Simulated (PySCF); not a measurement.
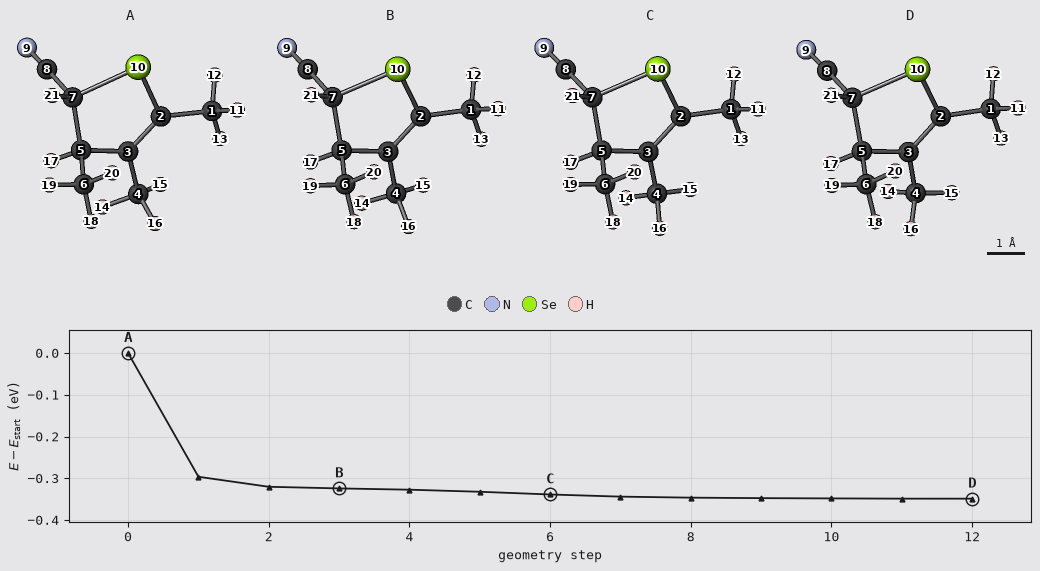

Frames of a relaxation of C$_{8}$H$_{11}$NSe, marked on the history of the run. Style: ball-and-stick. Shown at a tilt.

The start comes from GFN2-xTB. Its atoms were then displaced at random by about 0.01 Å.

Method: PBE0-D3(BJ)/def2-SVP geometry optimisation, gas phase in PySCF. 

**Describe the path.**

Over 12 geometry steps the energy falls by 0.349 eV. The largest move after the best rigid fit is that of H16, 0.68 Å. By element the largest moves are H 0.68 Å, N 0.12 Å, C 0.10 Å, Se 0.08 Å. Among the contacts that change: C1–H13 1.036 → 1.098 Å, C4–H15 1.049 → 1.097 Å, C8–N9 1.124 → 1.158 Å, C3–C4 1.519 → 1.493 Å. Bond angles that change, for instance: H11–C1–H13 112.5° → 107.8°, C3–C4–H14 106.5° → 110.5°, C2–C3–C4 122.5° → 126.0°. Among other motions, torsion angles change about C3–C4 by about 35°. Cost: 5.6 min on 1 thread of Intel(R) Xeon(R) Platinum 8375C CPU @ 2.90GHz, with other jobs on the host. From step 0 to 3: H atoms move most (0.20 Å), energy −0.324 eV. From step 3 to 6: H15 moves most (0.29 Å), energy −0.015 eV. From step 6 to 12: H16 moves most (0.26 Å), energy −0.010 eV.
